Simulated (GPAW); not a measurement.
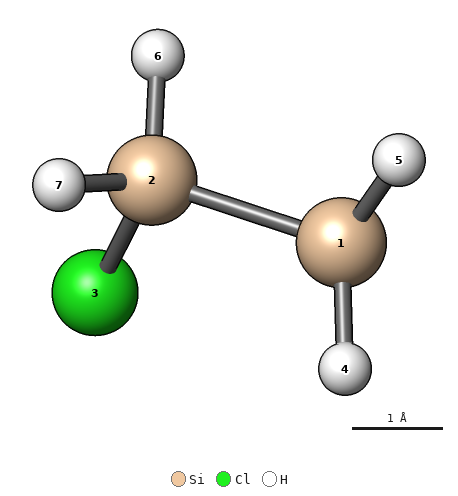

Fig. 1: The input geometry (ball-and-stick view, seen at a tilt; atoms are numbered from 1 in the order of the input).

# Property calculation, with input and output: Si2H4Cl

The run: property calculation of Si2H4Cl, multiplicity 2. Method and program: RPBE/plane waves, UKS, scalar-relativistic datasets (GPAW 26.7.0).

Some settings of this run were made unusual or wrong on purpose. The geometry comes from this level: PBE0-D4/def2-TZVP.

Output
```
__  _  _
 | _ |_)|_||  |
 |__||  | ||/\| - 26.7.0

units:  Angstrom and eV
cores:  1
OpenMP: False

Versions:
  Python: 3.12.14
  ASE:    3.29.0
  Numpy:  2.5.5
  Scipy:  1.18.1
  Libxc:  7.0.0

        _gpaw.cpython-312-aarch64-linux-gnu.so

Input parameters:
  mode=PW(ecut=600),
  maxiter=93,
  occupations=Occupations(name='fermi-dirac', width=2.0, fixmagmom=True),
  xc=XC(name='RPBE')

Diagonalizing LCAO Hamiltonian
Converting LCAO to pw mode
         .--------------------------------.
        /|                                |
       / |                                |
      /  |                                |
     /   |                                |
    /    |                                |
   /     |                                |
  /      |                                |
 *       |                                |
 |       |              H                 |
 |       |                                |
 |       |             Si                 |
 |       |        Si  Cl  H               |
 |       |                                |
 |       |       H                        |
 |       |                                |
 |       .--------------------------------.
 |      /                                /
 |     /                                /
 |    /                                /
 |   /                                /
 |  /                                /
 | /                                /
 |/                                /
 *--------------------------------*

Atoms  # Å, Bohr magnetons
|   | symbol |        x |        y |        z |    initial magnetic moments |
|---|--------|----------|----------|----------|-----------------------------|
| 0 |     Si | 5.276300 | 7.201800 | 6.115400 | ( 0.0000,  0.0000,  0.1429) |
| 1 |     Si | 7.357200 | 6.927100 | 7.112700 | ( 0.0000,  0.0000,  0.1429) |
| 2 |     Cl | 7.474600 | 5.000000 | 7.837300 | ( 0.0000,  0.0000,  0.1429) |
| 3 |      H | 5.012200 | 6.254300 | 5.000000 | ( 0.0000,  0.0000,  0.1429) |
| 4 |      H | 5.000000 | 8.602400 | 5.692400 | ( 0.0000,  0.0000,  0.1429) |
| 5 |      H | 7.506200 | 7.865800 | 8.252500 | ( 0.0000,  0.0000,  0.1429) |
| 6 |      H | 8.501100 | 7.113500 | 6.182500 | ( 0.0000,  0.0000,  0.1429) |

Unit cell  # Å
| periodic |         x |         y |         z |   lengths |    angles |
|----------|-----------|-----------|-----------|-----------|-----------|
|       no | 13.501100 |  0.000000 |  0.000000 | 13.501100 | 90.000000 |
|       no |  0.000000 | 13.602400 |  0.000000 | 13.602400 | 90.000000 |
|       no |  0.000000 |  0.000000 | 13.252500 | 13.252500 | 90.000000 |

Number of symmetries: 1
Symmetry operations  # r_c * U_cc + t_c -> r_c
|   | kind |            matrix            |
|---|------|------------------------------|
| 0 |  E   |  1, 0, 0,  0, 1, 0,  0, 0, 1 |

BZ-sampling:
  Number of BZ points: 1
  Number of IBZ points: 1

  Monkhorst-Pack size: [1, 1, 1]
  Monkhorst-Pack shift: [0, 0, 0]

K-points  # in reciprocal-cell coordinates
|   |                                coordinates |     weight |
|---|--------------------------------------------|------------|
| 0 | (  0.00000000,   0.00000000,   0.00000000) | 1.00000000 |

Plane wave coefficients: 40600
Cutoff: 600.0 eV

Spin-components: 2 (collinear spins)
Bands:           16
Projectors:      27
Spin-degeneracy: 1
Datatype:        float64

  Storage: CPU
  Wave functions: 20_787_200 bytes (20_787_200 per core)
  Projectors: 18_838_400 bytes (18_838_400 per core)

Parallelization:
  kpt:    1
  domain: 1
  band:   1

Density:
  Valence electrons: 19.0
  Components: 2
  Grid points: [80 80 75]
  Charge: 0.0  # |e|

Potential:
  Grid points: [80 80 75]

species:
  Si:
    name:    Silicon
    Z:       14.0
    valence: 4
    core:    10
    charge:  0.0  # [|e|]
    file:    Si.RPBE.gz
    compensation charges:
      type: gauss
      rc: 0.33  # [Å]
      lmax: 2
    cutoffs:
      filter: 1.86  # [Å]
      core: 2.06  # [Å]
    projectors
    | kind |    occ | energy [eV] | rcut [Å] |
    |------|--------|-------------|----------|
    |   3s |  2.000 |     -10.793 |    1.058 |
    |   3p |  2.000 |      -4.075 |    1.058 |
    |    s |        |      16.418 |    1.058 |
    |    p |        |      23.136 |    1.058 |
    |    d |        |       0.000 |    1.058 |

    Using partial waves for Si as LCAO basis

  Cl:
    name:    Chlorine
    Z:       17.0
    valence: 7
    core:    10
    charge:  0.0  # [|e|]
    file:    Cl.RPBE.gz
    compensation charges:
      type: gauss
      rc: 0.25  # [Å]
      lmax: 2
    cutoffs:
      filter: 1.40  # [Å]
      core: 1.49  # [Å]
    projectors
    | kind |    occ | energy [eV] | rcut [Å] |
    |------|--------|-------------|----------|
    |   3s |  2.000 |     -20.687 |    0.794 |
    |   3p |  5.000 |      -8.572 |    0.794 |
    |    s |        |       6.524 |    0.794 |
    |    p |        |      18.639 |    0.794 |
    |    d |        |       0.000 |    0.794 |

    Using partial waves for Cl as LCAO basis

  H:
    name:    Hydrogen
    Z:       1.0
    valence: 1
    core:    0
    charge:  0.0  # [|e|]
    file:    H.RPBE.gz
    compensation charges:
      type: gauss
      rc: 0.15  # [Å]
      lmax: 2
    cutoffs:
      filter: 0.85  # [Å]
      core: 0.53  # [Å]
    projectors
    | kind |    occ | energy [eV] | rcut [Å] |
    |------|--------|-------------|----------|
    |   1s |  1.000 |      -6.572 |    0.476 |
    |    s |        |      20.639 |    0.476 |
    |    p |        |       0.000 |    0.476 |

    Using partial waves for H as LCAO basis

Reference energy: -28389.074022  # eV

eigensolver:
  PPCG
  Converge bands: occupied
  niter=2

density mixing:
  MSR1-Mixer
  Pratt-step length: 0.05
  Maximum mixing coefficient: 0.75
  Old densities: 10
  SVD Regularization: 0.005
  Good broyden scale: 1.0
  Trust region scale: 1.0
  Backstep threshold: 4.0
  History deletion threshold: 6.0
  Fourier metric: weight=20.0, sigma=0.015

occupation numbers:
  Fixed magnetic moment: 1.000
  Fermi-Dirac:
    width: 2.0000  # eV

poisson solver:
  ecut: 4800.0  # eV

xc functional:
  name: RPBE with 2 nearest neighbor stencil

Initialization done in: 3.482 s

convergence criteria:
- Maximum [total energy] change in last 3 cyles: 0.0005 eV / valence electron
- Maximum integral of absolute [dens]ity change: 0.0001 electrons / valence electron
- Maximum integral of absolute [eigenst]ate change: 4e-08 eV^2 / valence electron
maximum number of iterations: 93

SCF iterations
|iter     |     time |      energy | eigst |  dens |  magmom |
|---------|----------|-------------|-------|-------|---------|
|iter:   1| 00:00:05 |  -24.479093 | +0.35 |       |  +0.9970|
|iter:   2| 00:00:10 |  -24.367510 | -1.02 | -0.74 |  +0.9972|
|iter:   3| 00:00:14 |  -23.663741 | -1.33 | -0.78 |  +0.9988|
|iter:   4| 00:00:19 |  -23.589120 | -1.79 | -1.14 |  +0.9996|
|iter:   5| 00:00:23 |  -23.542859 | -2.23 | -1.51 |  +0.9998|
|iter:   6| 00:00:28 |  -23.578950 | -2.57 | -1.70 |  +0.9999|
|iter:   7| 00:00:33 |  -23.600873 | -2.93 | -1.88 |  +1.0000|
|iter:   8| 00:00:38 |  -23.605525 | -3.17 | -2.30 |  +1.0000|
|iter:   9| 00:00:42 |  -23.609935c| -3.27 | -2.48 |  +1.0000|
|iter:  10| 00:00:47 |  -23.609396c| -3.42 | -2.72 |  +1.0000|
|iter:  11| 00:00:52 |  -23.612217c| -3.41 | -2.80 |  +1.0000|
|iter:  12| 00:00:57 |  -23.610667c| -3.57 | -3.02 |  +1.0000|
|iter:  13| 00:01:01 |  -23.610590c| -3.53 | -2.72 |  +1.0000|
|iter:  14| 00:01:06 |  -23.611084c| -3.57 | -2.61 |  +1.0000|
|iter:  15| 00:01:11 |  -23.611752c| -3.75 | -2.45 |  +1.0000|
|iter:  16| 00:01:16 |  -23.611423c| -3.99 | -2.44 |  +1.0000|
|iter:  17| 00:01:20 |  -23.612077c| -3.97 | -2.36 |  +1.0000|
|iter:  18| 00:01:25 |  -23.610933c| -4.12 | -2.38 |  +1.0000|
|iter:  19| 00:01:30 |  -23.611792c| -4.23 | -2.28 |  +1.0000|
|iter:  20| 00:01:35 |  -23.610746c| -4.29 | -2.30 |  +1.0000|
|iter:  21| 00:01:40 |  -23.612323c| -4.39 | -2.24 |  +1.0000|
|iter:  22| 00:01:44 |  -23.610582c| -4.37 | -2.28 |  +1.0000|
|iter:  23| 00:01:49 |  -23.611222c| -4.58 | -2.20 |  +1.0000|
|iter:  24| 00:01:54 |  -23.614265c| -4.67 | -2.23 |  +1.0000|
|iter:  25| 00:01:59 |  -23.612655c| -4.58 | -2.33 |  +1.0000|
|iter:  26| 00:02:03 |  -23.616410c| -4.65 | -2.32 |  +1.0000|
|iter:  27| 00:02:08 |  -23.614157c| -4.84 | -2.53 |  +1.0000|
|iter:  28| 00:02:13 |  -23.615442c| -4.96 | -2.73 |  +1.0000|
|iter:  29| 00:02:18 |  -23.615179c| -5.13 | -2.91 |  +1.0000|
|iter:  30| 00:02:23 |  -23.615472c| -5.22 | -3.16 |  +1.0000|
|iter:  31| 00:02:27 |  -23.615654c| -5.29 | -3.49 |  +1.0000|
|iter:  32| 00:02:32 |  -23.615799c| -5.38 | -3.73 |  +1.0000|
|iter:  33| 00:02:37 |  -23.615796c| -5.51 | -4.05c|  +1.0000|
|iter:  34| 00:02:42 |  -23.615851c| -5.53 | -4.05c|  +1.0000|
|iter:  35| 00:02:47 |  -23.615908c| -5.62 | -4.26c|  +1.0000|
|iter:  36| 00:02:51 |  -23.615886c| -5.70 | -4.27c|  +1.0000|
|iter:  37| 00:02:56 |  -23.615870c| -5.81 | -3.90 |  +1.0000|
|iter:  38| 00:03:01 |  -23.615871c| -5.85 | -3.66 |  +1.0000|
|iter:  39| 00:03:06 |  -23.615863c| -5.91 | -3.59 |  +1.0000|
|iter:  40| 00:03:11 |  -23.616140c| -5.90 | -3.49 |  +1.0000|
|iter:  41| 00:03:15 |  -23.615964c| -5.83 | -3.63 |  +1.0000|
|iter:  42| 00:03:20 |  -23.615955c| -6.01 | -3.49 |  +1.0000|
|iter:  43| 00:03:25 |  -23.615927c| -6.22 | -3.42 |  +1.0000|
|iter:  44| 00:03:30 |  -23.615866c| -6.28 | -3.32 |  +1.0000|
|iter:  45| 00:03:35 |  -23.615879c| -6.31 | -3.26 |  +1.0000|
|iter:  46| 00:03:40 |  -23.615910c| -6.51 | -3.25 |  +1.0000|
|iter:  47| 00:03:45 |  -23.616156c| -6.35 | -3.26 |  +1.0000|
|iter:  48| 00:03:49 |  -23.616055c| -6.17 | -3.38 |  +1.0000|
|iter:  49| 00:03:54 |  -23.616064c| -6.60 | -3.38 |  +1.0000|
|iter:  50| 00:03:59 |  -23.616250c| -6.56 | -3.39 |  +1.0000|
|iter:  51| 00:04:04 |  -23.616320c| -6.38 | -3.56 |  +1.0000|
|iter:  52| 00:04:09 |  -23.616385c| -6.21 | -3.96 |  +1.0000|
|iter:  53| 00:04:14 |  -23.616294c| -6.61 | -4.19c|  +1.0000|
|iter:  54| 00:04:19 |  -23.616317c| -6.82 | -4.23c|  +1.0000|
|iter:  55| 00:04:23 |  -23.616321c| -6.87 | -4.74c|  +1.0000|
|iter:  56| 00:04:28 |  -23.616335c| -6.93 | -4.64c|  +1.0000|
|iter:  57| 00:04:33 |  -23.616350c| -6.87 | -4.76c|  +1.0000|
|iter:  58| 00:04:38 |  -23.616353c| -7.01 | -5.10c|  +1.0000|
|iter:  59| 00:04:43 |  -23.616359c| -7.06 | -5.06c|  +1.0000|
|iter:  60| 00:04:47 |  -23.616372c| -7.10 | -4.81c|  +1.0000|
|iter:  61| 00:04:52 |  -23.616374c| -7.12 | -5.01c|  +1.0000|
|iter:  62| 00:04:57 |  -23.616378c| -7.10 | -5.01c|  +1.0000|
|iter:  63| 00:05:01 |  -23.616388c| -7.27 | -4.74c|  +1.0000|
|iter:  64| 00:05:06 |  -23.616370c| -7.17 | -4.74c|  +1.0000|
|iter:  65| 00:05:11 |  -23.616369c| -7.47c| -4.27c|  +1.0000|

Converged in 65 steps
SCF loop duration: 307.633 s (4.733 s/step)
Energy contributions relative to reference atoms: (reference = -28389.074022)

Energy contributions:
  Kinetic:          31.395551
  Coulomb:         -26.910134
  Zero:              0.016048
  External:          0.000000
  Xc:              -18.402466
  Entropy:         -19.430736
  Spinorbit:         0.000000
  ----------------------------
  Free energy:     -33.331737
  Extrapolated:    -23.616369

dipole moment: (0.072585, -0.024295, 0.011195)  # |e|*Ang

Total magnetic moment: (0.000000, 0.000000, 1.000000)

Local magnetic moments
|        x |        y |        z |
|----------|----------|----------|
| 0.000000 | 0.000000 | 0.115551 |  # Si   0
| 0.000000 | 0.000000 | 0.081034 |  # Si   1
| 0.000000 | 0.000000 | 0.071549 |  # Cl   2
| 0.000000 | 0.000000 | 0.015532 |  # H    3
| 0.000000 | 0.000000 | 0.016475 |  # H    4
| 0.000000 | 0.000000 | 0.014825 |  # H    5
| 0.000000 | 0.000000 | 0.015015 |  # H    6

Fermi levels: -4.748, -5.923
Eigenvalues  # (at kpt = [0.000, 0.000, 0.000])
| band index |      eig [eV] | occ [0-1] |      eig [eV] | occ [0-1] |
|------------|---------------|-----------|---------------|-----------|
|          0 |       -22.675 |     1.000 |       -22.511 |     1.000 |
|        ... |               |           |               |           |
|          2 |       -13.429 |     0.987 |       -13.194 |     0.974 |
|          3 |       -11.125 |     0.960 |       -10.955 |     0.925 |
|          4 |       -10.681 |     0.951 |       -10.493 |     0.908 |
|          5 |       -10.276 |     0.941 |       -10.087 |     0.889 |
|          6 |        -9.708 |     0.923 |        -9.490 |     0.856 |
|          7 |        -9.149 |     0.900 |        -8.956 |     0.820 |
|          8 |        -8.424 |     0.863 |        -8.172 |     0.755 |
|          9 |        -5.532 |     0.597 |        -5.071 |     0.395 |
|         10 |        -2.434 |     0.239 |        -2.184 |     0.134 |
|         11 |        -1.413 |     0.159 |        -1.212 |     0.087 |
|         12 |        -1.168 |     0.143 |        -1.076 |     0.081 |
|         13 |        -0.960 |     0.131 |        -0.741 |     0.070 |
|         14 |        -0.521 |     0.108 |        -0.443 |     0.061 |
|         15 |        -0.454 |     0.105 |        -0.319 |     0.057 |

Gap: 2.637 eV
Transition (v -> c):
  (s=1, k=0, n=9, [0.00, 0.00, 0.00]) -> (s=0, k=0, n=10, [0.00, 0.00, 0.00])
No difference between direct/indirect transitions
vacuum-level: 0.384  # V
Energy                  -23.61637 eV

Forces  # eV/Ang
|        x |        y |        z |
|----------|----------|----------|
| -0.48410 | -0.32227 |  0.75460 |  # Si   0
| -0.41754 |  1.71385 | -0.79616 |  # Si   1
|  0.30169 | -2.52021 |  1.00391 |  # Cl   2
| -0.25014 | -0.66355 | -0.90967 |  # H    3
| -0.23563 |  1.11690 | -0.36695 |  # H    4
|  0.20223 |  0.65390 |  0.94145 |  # H    5
|  0.88407 |  0.02128 | -0.62677 |  # H    6

Force computation time: 1.885  # s
Forces (eV/Ang)
Si   -0.4841   -0.3223    0.7546
Si   -0.4175    1.7139   -0.7962
Cl    0.3017   -2.5202    1.0039
H    -0.2501   -0.6636   -0.9097
H    -0.2356    1.1169   -0.3669
H     0.2022    0.6539    0.9415
H     0.8841    0.0213   -0.6268
Dipole: 0.372 D
```

This output came from the following input.

Input (calc.py)
```python
import numpy as np
from ase import Atoms
from ase.units import Bohr, Debye
from gpaw import GPAW, PW

# Geometry
positions_bohr = np.array(
              [[ -2.465337,   0.372465,  -0.926155],
               [  1.466994,  -0.146643,   0.958469],
               [  1.688848,  -3.788334,   2.327765],
               [ -2.964413,  -1.418050,  -3.033955],
               [ -2.987468,   3.019215,  -1.725509],
               [  1.748564,   1.627243,   3.112379],
               [  3.628652,   0.205602,  -0.799354]])
atoms = Atoms(["Si", "Si", "Cl", "H", "H", "H", "H"], positions=positions_bohr * Bohr)
atoms.center(vacuum=5.0)
atoms.set_initial_magnetic_moments([1 / len(atoms)] * len(atoms))

# Calculator
dft = GPAW(mode={"name": "pw", "ecut": 600},
           xc="RPBE",
           occupations={"name": "fermi-dirac", "width": 2.0, "fixmagmom": True},
           maxiter=93,
           txt="-")
atoms.calc = dft

energy = atoms.get_potential_energy()
print(f"Energy                  {energy:.5f} eV")
forces = atoms.get_forces()
print("Forces (eV/Ang)")
for symbol, f in zip(atoms.symbols, forces):
    print(f'{symbol:2} {f[0]:9.4f} {f[1]:9.4f} {f[2]:9.4f}')
dipole = atoms.get_dipole_moment() / Debye
print(f"Dipole: {np.linalg.norm(dipole):.3f} D")
```

Launch command:
```bash
python calc.py > calc.log
```

What the run reported

| quantity | value |
| --- | --- |
| outcome | converged |
| energy relative to the program's reference atoms | −23.6164 eV |
| largest force | 2.730 eV/Å |
| dipole moment | 0.37 D |
| hardware | 1 thread of Arm Neoverse V1, 24 GiB of memory available, shared host |
| wall time | 5.2 min |
| peak memory | 1.5 GiB |

Some settings of this run were drawn to be unusual or wrong (smear set to fermi-dirac; width set to 2.0). It converged; results that depend on the unusual settings are not reference values. Further notes kept with the run: fractional occupations.
